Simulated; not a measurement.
**GaAs$_{3}$N$_{4}$: density, localisation and related maps**

```yaml
crystal:
  lattice:
    - [4.83576, 0.00000, 0.00000]
    - [0.00000, 4.83576, 0.00000]
    - [0.00000, 0.00000, 4.83576]
  atoms:
    - { symbol: Ga, position: [0.00000, 0.00000, 0.00000] }
    - { symbol: As, position: [0.00000, 0.50000, 0.50000] }
    - { symbol: As, position: [0.50000, 0.00000, 0.50000] }
    - { symbol: As, position: [0.50000, 0.50000, 0.00000] }
    - { symbol: N, position: [0.24001, 0.24001, 0.24001] }
    - { symbol: N, position: [0.75999, 0.75999, 0.24001] }
    - { symbol: N, position: [0.24001, 0.75999, 0.75999] }
    - { symbol: N, position: [0.75999, 0.24001, 0.75999] }
```

Space group P-43m; a cell that goes back to a database of computed crystals (as listed there, or changed since), not necessarily the ambient phase; started from the CdHg3Te4-215 prototype, which need not be the ambient phase.

Method: DFT, PBEsol, plane waves, PAW.

In a PAW calculation such maps are meaningful between the atoms, not at the nuclei.

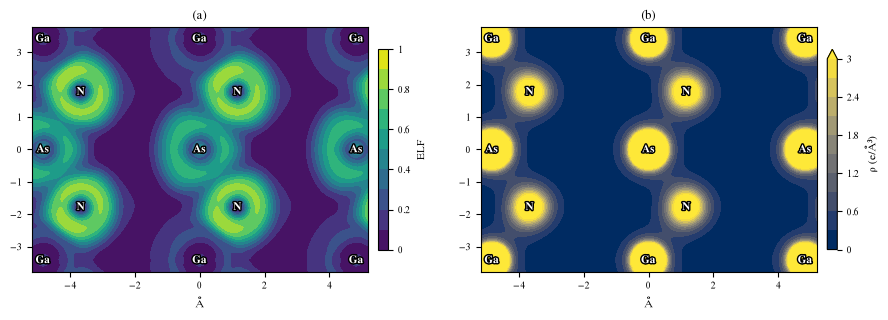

Figure 1. (a) ELF; (b) valence electron density on the (11̄0) plane of the conventional cell.

Read the bonding off the picture.

Atoms in the plane: Ga, As and N. Ga–N (2.01 Å): the density is about 0.65 e/Å³ at the midpoint; the ELF peaks at about 0.85 in the valence shell of N, 0.7 Å from its nucleus, and is about 0.45 at the midpoint. As–N (2.12 Å): the density is about 0.62 e/Å³ at the midpoint; the ELF peaks at about 0.80 in the valence shell of N, 0.6 Å from its nucleus, and drops to about 0.50 between the two atoms. Between the atoms the lowest density in this plane is 0.02 e/Å³.

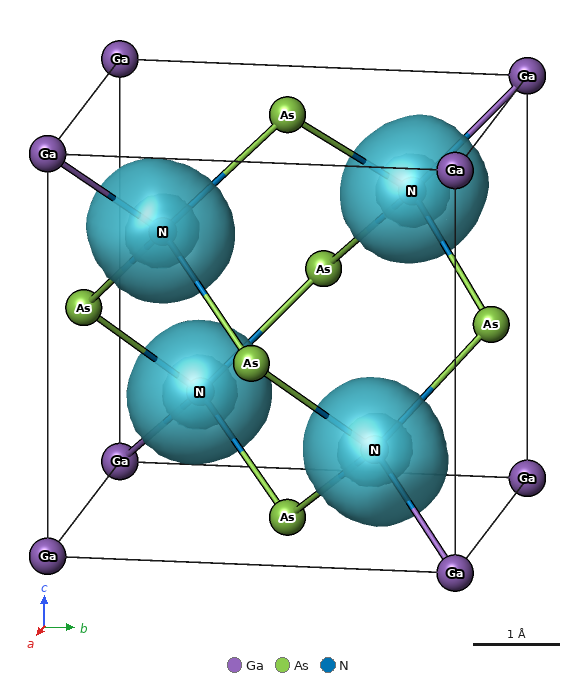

Figure 2. Isosurface of the electron localisation function at 0.7 (cyan), seen slightly off an axis. Core shells and regions of very low density are left out. Sticks mark near contacts.

Describe the localisation domains.

At this value the surface marks out four regions wrapped around N (the valence shell of each), counted in one cell of 8 atoms. Regions shared between cells count once.

Time and hardware: the PBEsol relaxation behind this (8 atoms in its input) took 15 s of wall time on 4 threads of Arm Neoverse V1, with a peak memory of 0.46 GiB. Command: `dft run input.yaml --threads 4 --pin off --max-ram 4608MiB --backend cpu --events-out ev --progress --plain --runs-dir out`. The host was shared, so the time is rough. The program was a development build.
